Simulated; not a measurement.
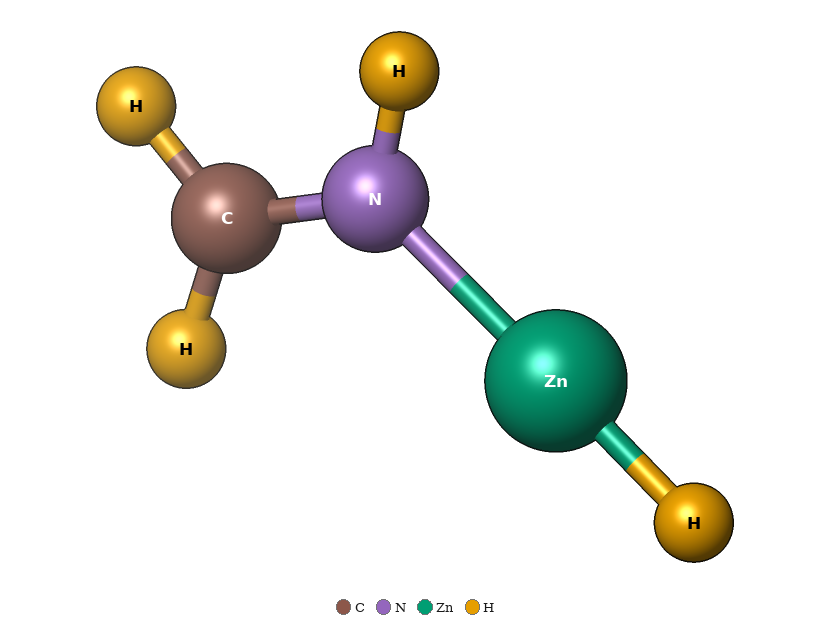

Charge +1, singlet. Computed geometry: PBE0-D4/def2-TZVP optimisation. No frequency run is at hand to confirm it as a minimum. Properties computed with RKS B3LYP-D4/def2-TZVPP.

Predict the main results.

The species is CH4NZn(+).
- dispersion correction: −12.7 kJ/mol

A run of the B3LYP-D4/def2-TZVPP calculation behind this (7 atoms in its input) took 3.4 s (wall time) on 2 threads of Arm Neoverse V1. The host was shared with other jobs. The program was a development build.
